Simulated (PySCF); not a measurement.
# C6H14BNS: NMR shielding calculation

The run: NMR shielding calculation of C6H14BNS, SMILES CC#[N+][BH2-]SCC(C)C. Method and program: GIAO PBE0/pcSseg-1 NMR shielding, non-relativistic, gas phase (PySCF 2.14.0).

The geometry comes from this level: GFN2-xTB. It belongs to a series of runs on one base structure; here: H on C replaced by iPr. Figures and captions count atoms from 1; the log counts them from 0 in places.

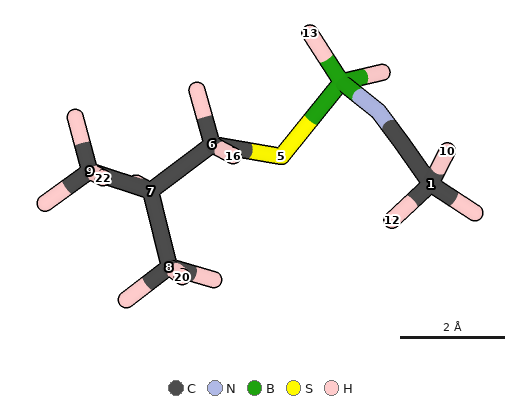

The structure (stick view, seen at an oblique angle; atoms are numbered from 1 in the order of the input).

Input file
```
{"job": {"kind": "nmr", "xc": "PBE0", "basis": "pcSseg-1"}, "charge": 0, "multiplicity": 1}
C      3.450147     0.424091    -2.121365
C      2.980199    -0.278785    -0.970803
N      2.587817    -0.824546    -0.035769
B      1.929147    -1.318185     1.188235
S      0.593014     0.027823     1.483521
C     -0.692386    -0.528571     0.301133
C     -1.990892     0.251536     0.477104
C     -1.803163     1.713409     0.084149
C     -3.102516    -0.391484    -0.350663
H      3.861217    -0.278210    -2.847093
H      4.226819     1.128638    -1.823275
H      2.626119     0.973978    -2.577466
H      1.442790    -2.373470     0.955643
H      2.720388    -1.287726     2.066347
H     -0.858376    -1.591267     0.484190
H     -0.301545    -0.398720    -0.711719
H     -2.266980     0.208003     1.535610
H     -0.989664     2.147939     0.659192
H     -2.710785     2.280165     0.277880
H     -1.565014     1.793344    -0.975472
H     -4.036764     0.147966    -0.211905
H     -2.848204    -0.372310    -1.409111
H     -3.256122    -1.426633    -0.053665
```

The first line tells a small driver script what to run in PySCF; the rest is the geometry in Å.

Launched with:
```bash
OMP_NUM_THREADS=1 python <driver script> task.json out
```

What the program printed
```
coarse grid: 18968 points
cycle   1  E = -714.1210859472  dE =  9.527e-01  |g| = 5.515e-01  |ddm| = 4.121e+00
cycle   2  E = -713.9624717296  dE =  1.586e-01  |g| = 1.013e+00  |ddm| = 1.554e+00
cycle   3  E = -714.2094231072  dE = -2.470e-01  |g| = 2.023e-01  |ddm| = 9.004e-01
cycle   4  E = -714.2176883112  dE = -8.265e-03  |g| = 6.514e-02  |ddm| = 1.644e-01
cycle   5  E = -714.2185491537  dE = -8.608e-04  |g| = 1.574e-02  |ddm| = 5.824e-02
cycle   6  E = -714.2186176181  dE = -6.846e-05  |g| = 3.548e-03  |ddm| = 2.035e-02
cycle   7  E = -714.2186209005  dE = -3.282e-06  |g| = 9.128e-04  |ddm| = 5.260e-03
final grid: 176408 points
cycle   8  E = -714.2728996599  dE = -5.366e-05  |g| = 1.046e-02  |ddm| = 3.683e-02
cycle   9  E = -714.2728880662  dE =  1.159e-05  |g| = 1.246e-02  |ddm| = 2.100e-02
cycle  10  E = -714.2729277865  dE = -3.972e-05  |g| = 1.400e-03  |ddm| = 1.280e-02
cycle  11  E = -714.2729281972  dE = -4.107e-07  |g| = 5.384e-04  |ddm| = 1.434e-03
cycle  12  E = -714.2729282506  dE = -5.342e-08  |g| = 2.048e-04  |ddm| = 4.959e-04
cycle  13  E = -714.2729282602  dE = -9.575e-09  |g| = 4.637e-05  |ddm| = 1.914e-04
cycle  14  E = -714.2729282607  dE = -5.125e-10  |g| = 1.037e-05  |ddm| = 5.794e-05
```

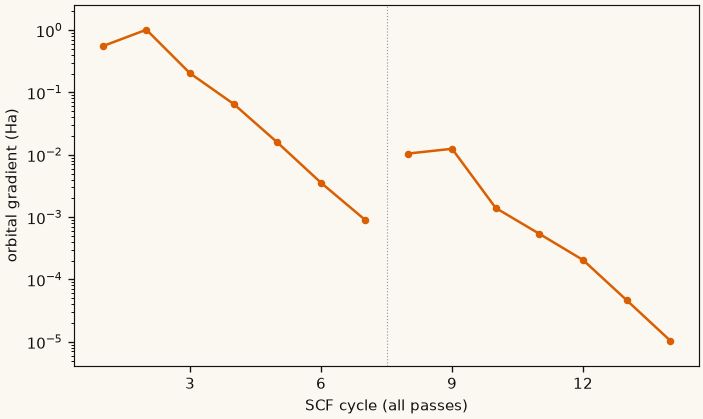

Convergence of the self-consistent field: orbital gradient against the SCF cycle. The dotted line marks the change from a coarse to the final integration grid. The first 7 cycles use a coarse grid, the final grid takes over at cycle 8, and the field converges after 14 cycles in all.

```
converged SCF energy = -714.2729282607

GIAO shielding tensors (ppm)
atom      isotropic    diamagn.    paramagn.     s11        s22        s33       span
  0 C      184.382     249.399     -65.017    175.273    177.739    200.133     24.860
  1 C       63.739     273.757    -210.019    -22.013    -10.885    224.115    246.128
  2 N       33.033     333.316    -300.283   -142.349   -101.882    343.330    485.678
  3 B      128.515     193.050     -64.535    117.602    129.004    138.939     21.336
  4 S      531.916    1061.565    -529.649    426.335    510.629    658.784    232.449
  5 C      137.447     255.637    -118.190    103.574    143.424    165.344     61.770
  6 C      152.647     247.604     -94.957    141.198    152.499    164.242     23.044
  7 C      163.062     249.862     -86.800    147.507    156.477    185.202     37.695
  8 C      160.846     247.404     -86.558    142.815    151.560    188.162     45.348
  9 H       29.324      24.521       4.803     24.447     26.703     36.822     12.374
 10 H       29.221      25.025       4.196     24.451     26.855     36.358     11.907
 11 H       29.118      32.233      -3.115     23.678     28.393     35.283     11.605
 12 H       29.320      31.491      -2.171     25.708     29.271     32.981      7.273
 13 H       29.111      29.828      -0.716     24.587     28.946     33.802      9.215
 14 H       29.200      35.936      -6.736     23.333     30.547     33.719     10.386
 15 H       29.525      38.522      -8.998     24.259     31.511     32.805      8.545
 16 H       30.009      33.497      -3.489     26.173     29.256     34.597      8.423
 17 H       29.748      32.823      -3.075     23.642     30.951     34.650     11.008
 18 H       30.780      30.907      -0.127     26.492     27.990     37.859     11.367
 19 H       31.541      33.216      -1.675     28.542     29.493     36.588      8.045
 20 H       30.546      29.209       1.337     25.988     27.919     37.730     11.742
 21 H       31.111      31.225      -0.114     27.695     29.418     36.218      8.523
 22 H       30.547      30.348       0.199     26.051     28.359     37.231     11.180
```

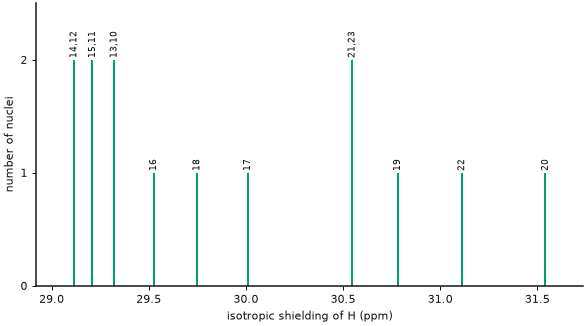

Isotropic shieldings of the hydrogen nuclei in this fixed geometry, labelled by atom number; shielding grows to the right, so chemical shift grows to the left. The least shielded is H14 (29.1 ppm), the most shielded H20 (31.5 ppm).

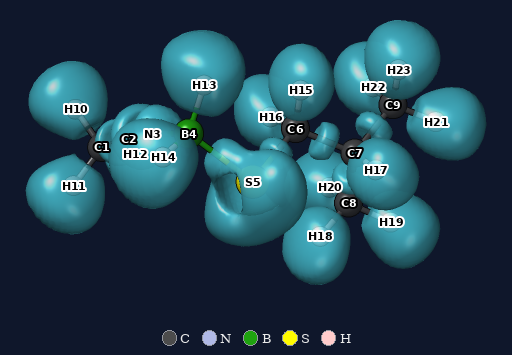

Isosurface of the ELF at 0.8 (cyan), seen from the side. Core shells and regions of very low density are left out. Values along some short contacts: C–N (1.15 Å): the ELF peaks at about 0.85 between the atoms; a double or triple bond. C–C (1.43 Å): the ELF peaks at about 0.95 between the atoms (a covalent bond).

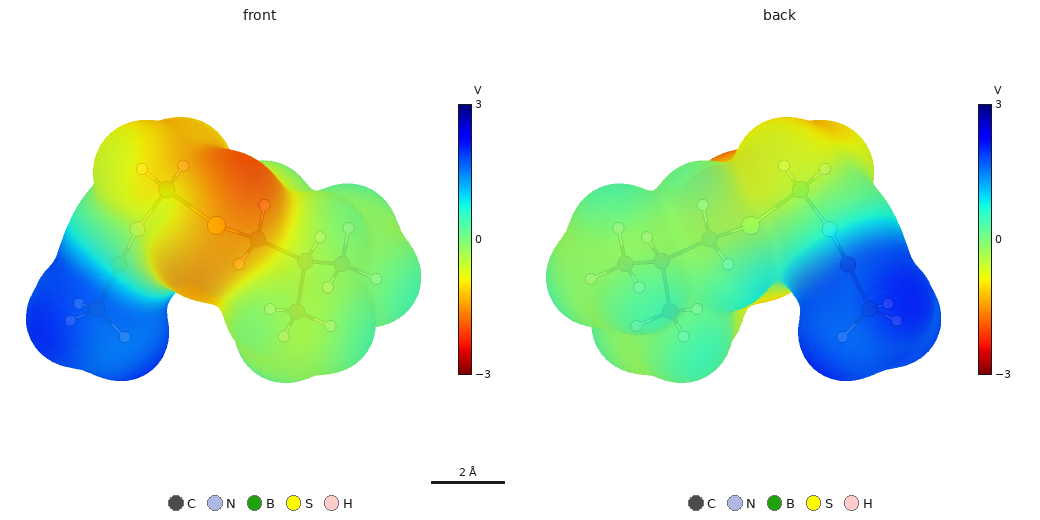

The molecular electrostatic potential painted on the density surface at 0.002 e/bohr³, seen face on and from behind; the colour scale runs from red (negative) to blue (positive). Its dipole moment is 7.54 D.

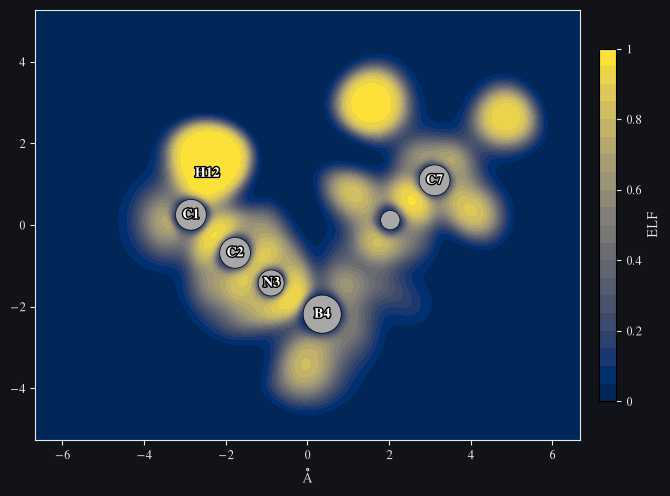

Electron localisation function on the plane of atoms C2, C1 and H12. Grey discs, where drawn, cover atomic cores. Atoms in the plane: C, N, B and H. C–N (1.15 Å): the ELF peaks at about 0.85 between the atoms; a double or triple bond. C–C (1.43 Å): the ELF peaks at about 0.95 between the atoms (a shared electron pair).

Summary

- outcome: converged
- total energy: −714.272928 hartree
- HOMO: −5.54 eV
- LUMO: −0.79 eV
- dipole moment: 7.54 D
- isotropic shielding, C: 63.7 to 184.4 ppm
- isotropic shielding, N: 33.0 ppm
- isotropic shielding, B: 128.5 ppm
- isotropic shielding, S: 531.9 ppm
- isotropic shielding, H: 29.1 to 31.5 ppm
- hardware: 1 CPU thread, shared host
- wall time: 2.2 min
- peak memory: 1.1 GiB

Hardware: one thread of Arm Neoverse N1. The machine was shared with other jobs.
